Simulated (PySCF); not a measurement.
## Electronic structure of F2H2P2 in real space

Input

```
{"job": {"kind": "nmr", "xc": "PBE0", "basis": "pcSseg-1"}, "charge": 0, "multiplicity": 1}
F     -1.520990    -0.990049    -0.864247
P     -0.812564     0.414748    -0.471970
F     -1.695053     0.623946     0.871927
P      0.975378    -0.422399     0.486703
H      1.452045     0.871022     0.715132
H      1.604307    -0.495278    -0.759120
```

Command:

```sh
OMP_NUM_THREADS=1 python probes_run.py task.json out
```

Geometry: GFN2-xTB.

Theory: PBE0/pcSseg-1, SCF density, gas phase, non-relativistic (PySCF).

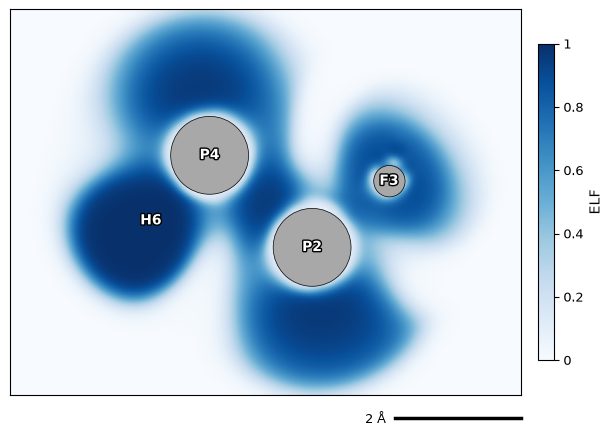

Figure 1. ELF on the plane of atoms F3, P2 and P4. Grey discs cover the atomic cores.

Interpret the plot.

Answer. Atoms in the plane: P, F and H. P–F (1.62 Å): the ELF peaks at about 0.80 in the valence shell of F, 0.5 Å from its nucleus, and is about 0.65 at the midpoint. P–P (2.19 Å): the ELF peaks at about 0.95 between the atoms (localised, covalent bonding). P–H (1.40 Å): the ELF climbs to about 1 towards the hydrogen, as it does in any bond to H. The ELF also peaks beside P2, F3 and P4, away from the bonds: lone-pair regions.

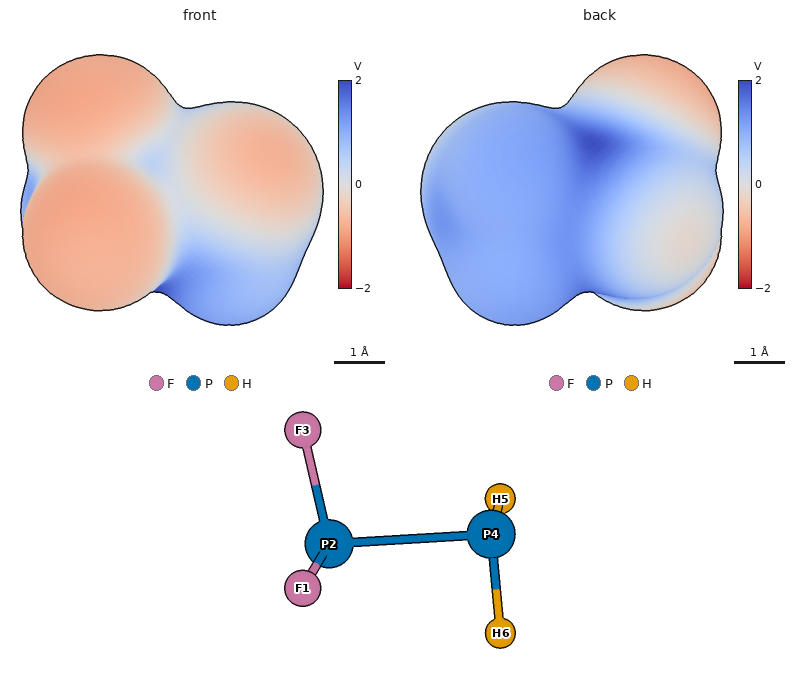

Figure 2. The molecular electrostatic potential painted on the density surface at 0.002 e/bohr³, seen from the front and from behind; red is negative and blue positive. The bare structure is drawn below in the same view.

Which sites attract a positive test charge, and which a negative one?

Answer. A positive charge is drawn to the negative regions and a negative charge to the positive ones. The most negative region (about −0.8 V) lies over F1 and F3, the most positive (about +1.9 V) over P2.

What dipole moment does the calculation give?

Answer. Its dipole moment is 2.50 D.

Run time: the PBE0/pcSseg-1 NMR shielding run behind this (6 atoms in its input) took 16 s of wall time on one thread (processor not recorded).
